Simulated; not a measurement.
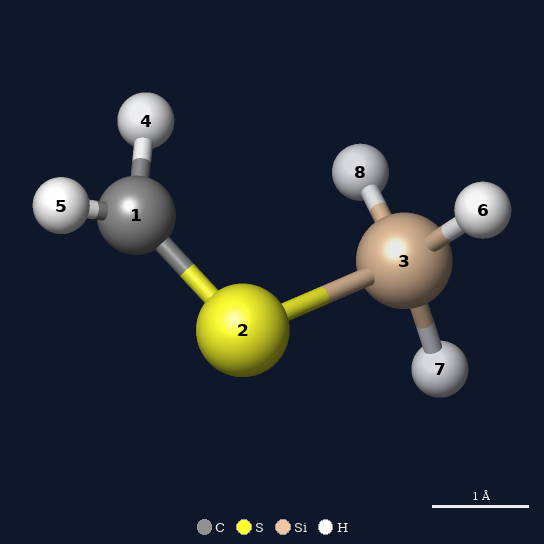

Source: calculation with the program.

Numbered structure. Charge +1, singlet. Geometry: atoms displaced at random (about 0.13 Å) from a stationary point of GFN2-xTB.

> What is the geometry at C1?

C1 has 3 neighbours (S2 at 1.65, H4 at 1.21, H5 at 0.92 Å); the arrangement is trigonal planar.

> What is the geometry at Si3?

Si3 has 4 neighbours (S2 at 2.24, H6 at 1.40, H7 at 1.46, H8 at 1.32 Å); the arrangement is tetrahedral.

> How are the neighbours of atom 2 arranged?

S2 has 2 neighbours (C1 at 1.65, Si3 at 2.24 Å); the arrangement is bent.

Time and hardware: the CCSD(T)/def2-TZVPP run behind this (8 atoms in its input) took 92 s of wall time on 4 threads (processor not recorded). The program was a development build.
